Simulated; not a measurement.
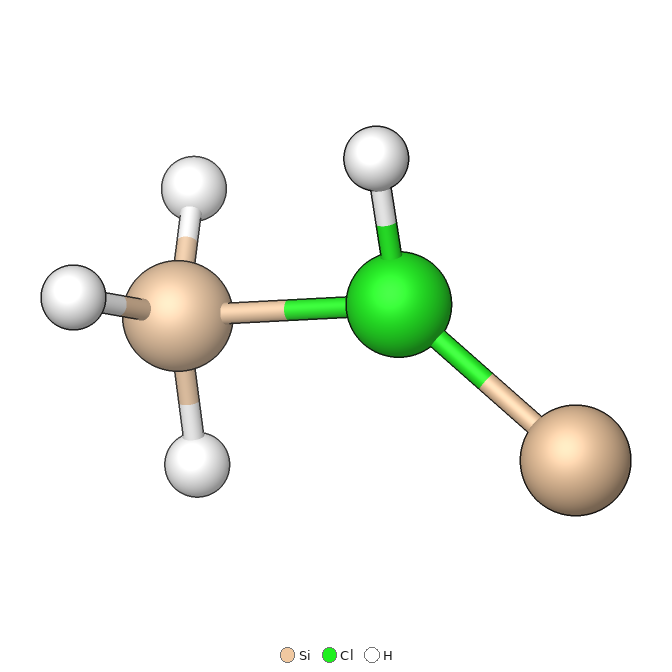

State: charge +1, singlet. The computed structure is the end point of a PBE0-D4/def2-TZVP optimisation. No frequency run is at hand to confirm it as a minimum. Level of theory: RKS r2SCAN-D4/def2-TZVPP.

Give the dispersion correction at this level.

Answer. −3.2 kJ/mol.

Time and hardware: the r2SCAN-D4/def2-TZVPP run behind this (7 atoms in its input) took 4.8 s of wall time on 2 threads of Arm Neoverse V2. The host was shared with other jobs. The program was a development build.
